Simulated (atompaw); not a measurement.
# Lutetium: generating and testing a PAW (atompaw) potential

Aim: build the potential from the settings below, then test how well it stands in for the atom: scattering, ghost states and the plane-wave cutoff that it needs.

Method: atompaw 4.2.0.5, PBE, scalar-relativistic.

### Step 1. The design

The settings as typed:

- element: lutetium (Lu, Z = 71)
- type: PAW
- frozen core: [Kr] 4d10
- valence charge: 25
- reference configuration: 4f14 5s2 5p6 5d1 6s2 6p0
- partial waves: 5s (bound): rc 1.70 bohr; 6s (bound): rc 2.10 bohr; 5p (bound): rc 2.40 bohr; 6p (bound, empty): rc 2.35 bohr; 5d (bound): rc 3.00 bohr; 5d channel at 4.75 Ry: rc 3.00 bohr; 4f (bound): rc 0.90 bohr; 4f channel at -0.2 Ry: rc 0.90 bohr
- local potential: troulliermartins scheme with l = 4 at 0 Ry, radius 2.10 bohr
- core correction: smooth core density matched at 2.20 bohr
- augmentation charge: sinc compensation charge, radius 2.85 bohr; PAW radius 3.00 bohr; waves and projectors: custom polynom vanderbiltortho

The nodes and maxima of the atom's own shells, from an earlier all-electron run, set the scale for the radii.

All-electron outer shells of the reference configuration (PBE, scalar-relativistic, ld1.x):

| shell | level (eV) | outermost node (bohr) | outermost maximum (bohr) |
| --- | --- | --- | --- |
| 4p | -358.18 | 0.25 | 0.47 |
| 4d | -191.92 | 0.23 | 0.48 |
| 5s | -61.06 | 0.57 | 1.04 |
| 5p | -31.66 | 0.61 | 1.19 |
| 4f | -9.62 | – | 0.47 |
| 6s | -4.66 | 1.41 | 3.08 |
| 5d | -1.75 | 0.68 | 1.84 |
| 6p | -1.34 | 1.73 | 4.26 |

### Step 2. Generating the potential

Lu.input reads:

```
Lu 71
GGA-PBE scalarrelativistic loggrid 2001 logderivrange -6 5 276
6 6 5 4 0 0
6 1 0
5 2 1
0 0 0
c
c
c
c
v
v
c
c
c
v
v
c
c
v
v
3
3.00 2.85 2.10 2.20
n
n
y
4.75
n
y
-0.2
n
custom polynom vanderbiltortho sinc
4 0 troulliermartins
1.70
2.10
2.40
2.35
3.00
3.00
0.90
0.90
PWSCFOUT
UPFDX 0.0125d0 UPFXMIN -7.d0 UPFZMESH 71.d0
END
```

On the command line:

```sh
$ atompaw < Lu.input > Lu.log
```

The output, the file Lu (summary file):

```text
 Completed calculations for Lu (AE)

 Exchange-correlation type: GGA, Perdew-Burke-Ernzerhof

 Radial integration grid is logarithmic 
 r0 =   9.6007809E-05 h =   6.8165544E-03   n =      2001 rmax =   8.0000000E+01

 Scalar relativistic calculation

 AEatom converged in  32 iterations
   nz     =  71.00
   delta  =       2.024955938860E-14

 All Electron Orbital energies:         
  n  l      occupancy      energy
  1  0      2.0000000E+00 -4.6485366E+03
  2  0      2.0000000E+00 -7.9128446E+02
  3  0      2.0000000E+00 -1.7932360E+02
  4  0      2.0000000E+00 -3.5698852E+01
  5  0      2.0000000E+00 -4.4877726E+00
  6  0      2.0000000E+00 -3.4245768E-01
  2  1      6.0000000E+00 -6.9605470E+02
  3  1      6.0000000E+00 -1.5075155E+02
  4  1      6.0000000E+00 -2.6325643E+01
  5  1      6.0000000E+00 -2.3270895E+00
  6  1      0.0000000E+00 -9.8833967E-02
  3  2      1.0000000E+01 -1.1647558E+02
  4  2      1.0000000E+01 -1.4105496E+01
  5  2      1.0000000E+00 -1.2859065E-01
  4  3      1.4000000E+01 -7.0734468E-01

 Total energy
   Total                    :   -29126.68893053200372

 ---
 Completed calculations for Lu (SC)

 Exchange-correlation type: GGA, Perdew-Burke-Ernzerhof

 Radial integration grid is logarithmic 
 r0 =   9.6007809E-05 h =   6.8165544E-03   n =      2001 rmax =   8.0000000E+01

 Scalar relativistic calculation

 SCatom converged in   4 iterations
   nz     =  71.00
   delta  =       1.061667052083E-15

 Valence Electron Orbital energies:         
  n  l      occupancy      energy
   5  0      2.0000000E+00 -4.4877726E+00
   6  0      2.0000000E+00 -3.4245768E-01
   5  1      6.0000000E+00 -2.3270895E+00
   6  1      0.0000000E+00 -9.8833967E-02
   5  2      1.0000000E+00 -1.2859065E-01
   4  3      1.4000000E+01 -7.0734467E-01

 Total energy
   Total                    :   -29126.68893054749424
   Valence                  :    -1079.82641335665426

 PAW parameters: 
       lmax =            3
         rc =    3.0138951107168253     
        irc =         1520
   rc_shape =    2.8539359541943474     
    rc_vloc =    2.1000098850248823     
    rc_core =    2.2026475378551784     
   Vloc: Norm-conserving Troullier-Martins with l= 4;e=   0.0000E+00
   Projector type: polynomial pseudization + Vanderbilt ortho.
   Sinc^2 compensation charge shape zeroed at   2.8539E+00

 Number of basis functions     8
 No.   n  nodes  l      Energy         Cp coeff         Occ
  1    5    4    0   -0.4487773E+01  0.1526866E+01  0.2000000E+01
  2    6    5    0   -0.3424577E+00  0.1903648E+02  0.2000000E+01
  3    5    3    1   -0.2327090E+01  0.2254068E+01  0.6000000E+01
  4    6    4    1   -0.9883397E-01  0.4720577E+02  0.0000000E+00
  5    5    2    2   -0.1285906E+00  0.1292541E+02  0.1000000E+01
  6  999    3    2    0.4750000E+01 -0.5858361E-02  0.0000000E+00
  7    4    0    3   -0.7073447E+00  0.7558833E+03  0.1400000E+02
  8  999    1    3   -0.2000000E+00  0.5803891E+04  0.0000000E+00

 Eigenvalues of overlap operator (in the basis of projectors):
    1        3.89612711E-02
    2        4.36760842E-01
    3        2.38162740E+00
    4        2.94877455E+00
    5        5.61610468E+01
    6        5.44615442E+02
    7        1.16918754E+04
    8        5.69992596E+06

 Orbital leakage outside PAW augmentation regions
   orb  is_core?  %out_of_sphere
   1 0    T           0.00
   2 0    T           0.00
   3 0    T          -0.00
   4 0    T           0.00
   5 0    F           0.07
   6 0    F          65.34
   2 1    T          -0.00
   3 1    T           0.00
   4 1    T           0.00
   5 1    F           0.78
   6 1    F          90.61
   3 2    T          -0.00
   4 2    T           0.00
   5 2    F          38.25
   4 3    F           0.18

 Summary of PAW energies
   Total valence energy     :  -1079.82644973514721
   Smooth energy            :     85.00525891256260
   One center               :  -1164.83170864770977
   Smooth kinetic           :    236.52379918147975
   Vloc energy              :   -136.06434242394877
   Smooth exch-corr         :    -26.40854075293311
   One-center xc            :   -573.87022387789807
```

Run time: 11 s. Hardware: 1 thread, shared host.

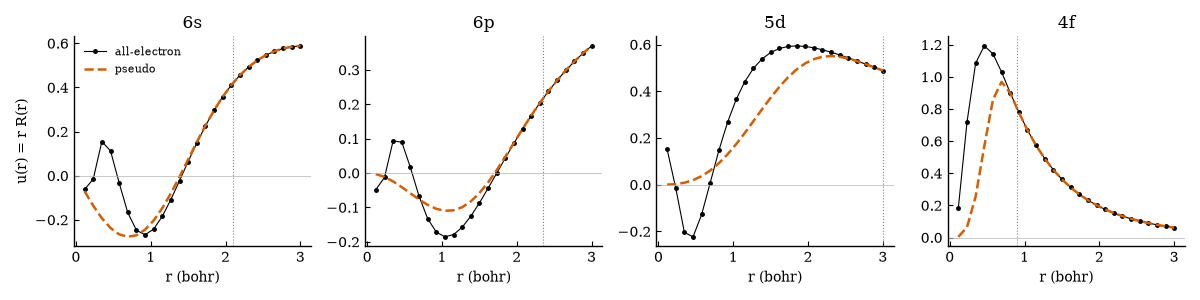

All-electron and pseudo partial waves (6s, 6p, 5d, 4f), with the matching radii dotted. The curves join 26 sampled radii, too few to resolve the innermost nodes.

### Step 3. Logarithmic derivatives

Taken from the files of the generation run. The phase is arctan(r·u′/u) with u = r·R, unwrapped, with energies in Ry. A pole is an energy at which the radial function vanishes at the test radius. The pseudo phase is shifted by a multiple of π to meet the all-electron one at the reference energy. Levels narrower than the energy grid can be missing from the poles. The last column is the largest difference on the grid between −1 and +1 Ry.

| channel | radius (bohr) | reference (Ry) | poles AE | poles PS | window around the reference with phases within 0.05 rad (Ry) | largest difference near zero (rad) |
| --- | --- | --- | --- | --- | --- | --- |
| s | 3.01 | -0.34 | -4.47, 1.54 | -4.47, 1.54 | below 3.8 | 0.001 |
| p | 3.01 | -0.10 | -2.26, 2.85 | -2.26, 2.85 | the whole range | 0.000 |
| d | 3.01 | -0.13 | 0.44 | 0.43 | below 2.1 | 0.005 |
| f | 3.01 | -0.71 | -0.70, 3.21 | -0.70, 3.22 | below 5.0 | 0.000 |

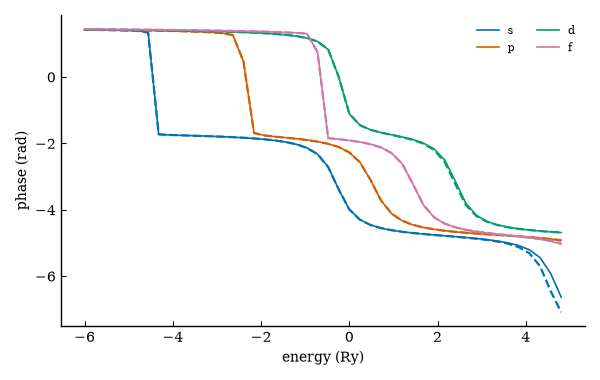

Phases by channel: all-electron solid, pseudo dashed.

### Step 4. Plane-wave convergence, by spherical Bessel functions

This step uses the generator's waves and projectors in a separate script. Basis: spherical Bessel functions vanishing at 20 bohr, q² up to the cutoff; potential fixed at the reference.

All-electron valence levels (Ry): 5s -4.4878, 6s -0.3425, 5p -2.3271, 6p -0.0988, 5d -0.1286, 4f -0.7073. The lowest levels of each channel (Ry) by cutoff; the last column sums, over occupied levels, occupation times the distance from the level at 400 Ry. A positive value at high cutoff is not a bound level.

| cutoff (Ry) | s #1 | s #2 | p #1 | p #2 | d #1 | f #1 | Σ f·Δε (mRy) |
| --- | --- | --- | --- | --- | --- | --- | --- |
| 8 | -4.3636 | -0.3355 | -2.2504 | -0.0927 | -0.1250 | 0.0969 | 11984.1 |
| 15 | -4.4857 | -0.3423 | -2.3259 | -0.0987 | -0.1283 | 0.0969 | 11269.6 |
| 25 | -4.4874 | -0.3424 | -2.3270 | -0.0988 | -0.1286 | 0.0969 | 11259.0 |
| 40 | -4.4878 | -0.3425 | -2.3271 | -0.0988 | -0.1286 | 0.0969 | 11257.8 |
| 55 | -4.4878 | -0.3425 | -2.3271 | -0.0988 | -0.1286 | 0.0969 | 11257.7 |
| 90 | -4.4878 | -0.3425 | -2.3271 | -0.0988 | -0.1286 | 0.0020 | 9928.5 |
| 120 | -4.4878 | -0.3425 | -2.3271 | -0.0988 | -0.1286 | -0.6422 | 910.0 |
| 180 | -4.4878 | -0.3425 | -2.3271 | -0.0988 | -0.1286 | -0.6949 | 172.1 |
| 260 | -4.4878 | -0.3425 | -2.3271 | -0.0988 | -0.1286 | -0.7063 | 12.7 |
| 400 | -4.4878 | -0.3425 | -2.3271 | -0.0988 | -0.1286 | -0.7072 | 0.0 |

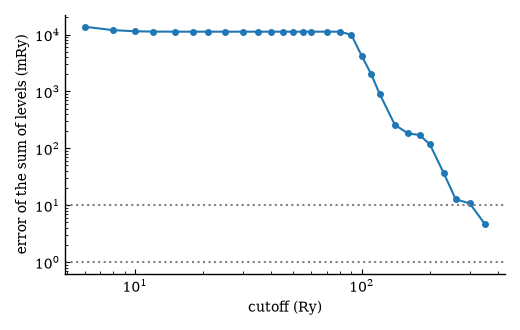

Occupation-weighted error of the valence levels against the cutoff; the dotted lines mark 10 and 1 mRy.

The sum stays within 10 mRy only somewhere over 300 Ry and within 1 mRy only somewhere over 300 Ry. The sum leaves out empty levels, which can need more. Ghost test: no level below the all-electron spectrum of its channel (s, p, d, f tested).

### Step 5. What came out

```
                                                quantity                                              value
               cutoffs for 10 and 1 mRy, occupied levels                        over 300 Ry and over 300 Ry
                                            bound ghosts                                         none found
largest phase difference near zero energy, channels read                                          0.005 rad
         lowest eigenvalue of the overlap (Bessel basis)                                          0.626 (s)
        share of valence orbitals outside the PAW sphere  5s 0 %, 6s 65 %, 5p 1 %, 6p 91 %, 5d 38 %, 4f 0 %
                                                UPF file                                            written
```

The potential is very hard: the looser tolerance needs over 300 Ry. The slowest occupied level is 4f: taken alone it needs 260 Ry to come within 1 mRy, against 18 Ry for 5s. It is free of bound ghosts as far as tested. Near zero energy the phases of the channels with partial waves agree within 0.005 rad. These are tests on the free atom; a crystal test is still owed.
